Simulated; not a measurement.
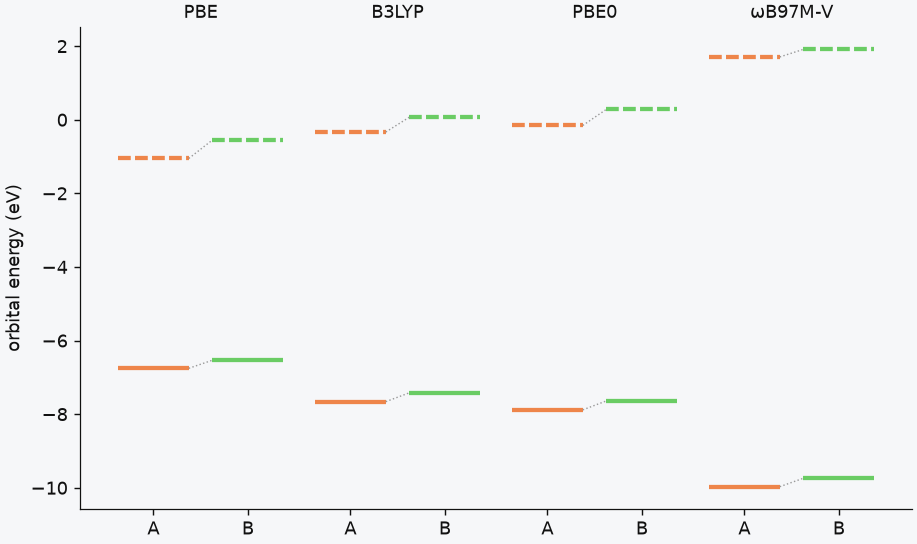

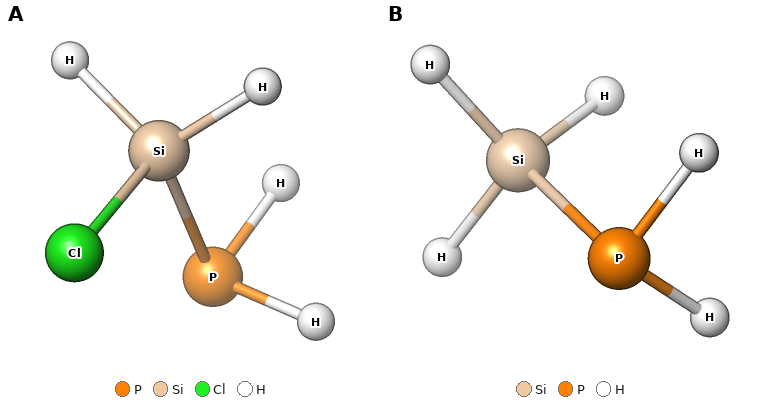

One change: A, SiPH₄Cl (SMILES P[SiH2]Cl), becomes B, SiPH₅ (SMILES [SiH3]P). Cl on Si is replaced by H. HOMO (solid) and LUMO (dashed) computed in def2-TZVPP at PBE0-D4/def2-TZVP geometries, both minima by their frequencies, gas phase. Empty levels above zero depend strongly on the basis.

> What does the change do to HOMO and LUMO?

PBE: the HOMO rises by 0.22 eV, the LUMO rises by 0.50 eV, and the separation goes from 5.70 to 5.98 eV. B3LYP: the HOMO rises by 0.24 eV, the LUMO rises by 0.40 eV, and the separation goes from 7.33 to 7.49 eV. PBE0: the HOMO rises by 0.24 eV, the LUMO rises by 0.44 eV, and the separation goes from 7.73 to 7.92 eV. ωB97M-V: the HOMO rises by 0.23 eV, the LUMO rises by 0.21 eV, and the separation goes from 11.68 to 11.65 eV.

> Do the functionals agree on the effect?

They agree on the direction for both levels; the HOMO shift lies between 0.22 and 0.24 eV and the LUMO shift between 0.21 and 0.50 eV, while the separations themselves differ by up to 6.0 eV between functionals.
